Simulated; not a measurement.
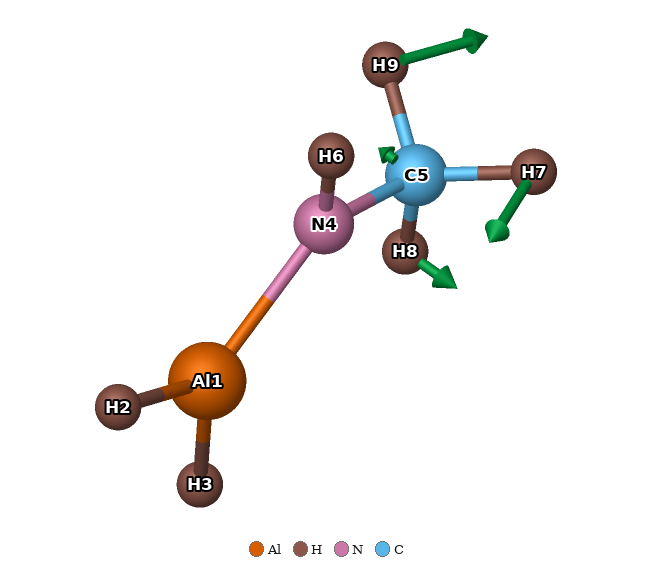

The arrows show one normal mode. Harmonic vibrations computed with RKS PBE0-D4/def2-TZVP at a stationary point of the same level.

> What kind of motion is it?

Mostly H–C–N bending.

> At what wavenumber does it lie?

1141 cm⁻¹; it is mode 10 of 21 counted from the lowest.

A run of the PBE0-D4/def2-TZVP vibrational analysis behind this (9 atoms in its input) took 41 s (wall time) on 4 threads of Arm Neoverse V2. The host was shared, and the program was a development build.
